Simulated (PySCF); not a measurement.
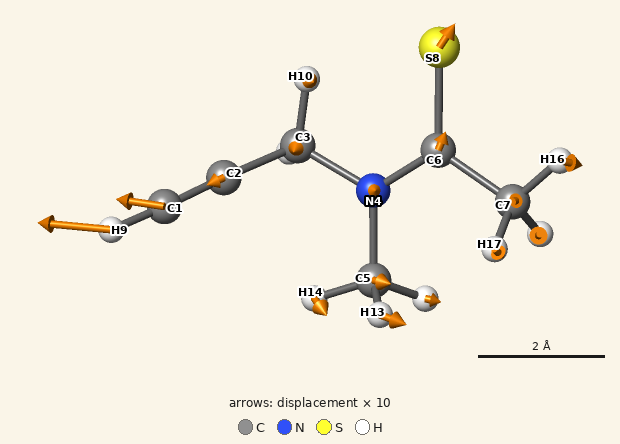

This is a relaxation of C₆H₉NS. The starting structure is drawn; orange arrows show the displacements, 10 times their true length. The two geometries are superimposed by the best rigid fit.

A ball-and-stick model, seen face on.

The start comes from GFN2-xTB.

Theory: PBE0-D3(BJ)/def2-SVP geometry optimisation, gas phase (PySCF). 

Question: Which element moves most?

Answer: Hydrogen: up to 0.13 Å, against 0.08 Å for carbon.

Question: What did the optimiser do to the structure, and how much energy did it gain?

Answer: After 7 geometry steps the energy has fallen by 0.065 eV. Largest force component: 1.1 eV/Å at the start, 0.017 eV/Å at the end. The atom that moves furthest after the best rigid fit is an H atom (0.13 Å). By element the largest moves are H 0.13 Å, C 0.08 Å, S 0.05 Å, N 0.02 Å. Some distances before and after: C–H 1.049 → 1.074 Å, C–C 1.197 → 1.211 Å, C–N 1.341 → 1.354 Å, C–S 1.650 → 1.659 Å. Bond angles that change, for instance: N–C–C 117.5° → 115.4°. The run took about 2 core-minutes on a shared host.
